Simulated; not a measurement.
System: the neutral tennessine atom, configuration [Rn] 5f14 6d10 7s2 7p5 (7p1/2: 2, 7p3/2: 3). Level of theory: Dirac Kohn-Sham, PBE, spin-unpolarised, spherical densities, finite nucleus. Computed with the in-house radial solver.

```
Z 117
configuration [Rn] 5f14 6d10 7s2 7p5 6f0 7d0
relativity Dirac
functional pbe,pbe
spin unpolarised
j_filling energy
nucleus finite rms 6.1289 fm
c 137.035999084
```

Launched within a batch that task.json describes:
```bash
python run_ks.py task.json out
```

Wanted: the radial probability densities P² (large components) of 5f7/2, 7p1/2 and 7p3/2.

5f7/2: outer maximum at 0.563 bohr, ⟨r⟩ = 0.634 bohr, 1 node, eigenvalue −132.7 eV; 7p1/2: outer maximum at 1.90 bohr, ⟨r⟩ = 2.22 bohr, 5 nodes, eigenvalue −12.1 eV; 7p3/2: outer maximum at 2.59 bohr, ⟨r⟩ = 3.19 bohr, 5 nodes, eigenvalue −4.55 eV.

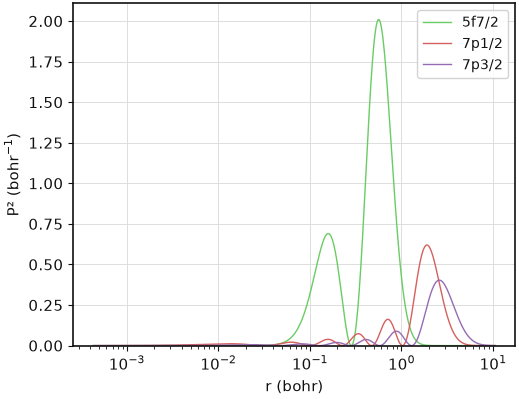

The run behind this took 0.3 s of wall time on one thread (processor not recorded).
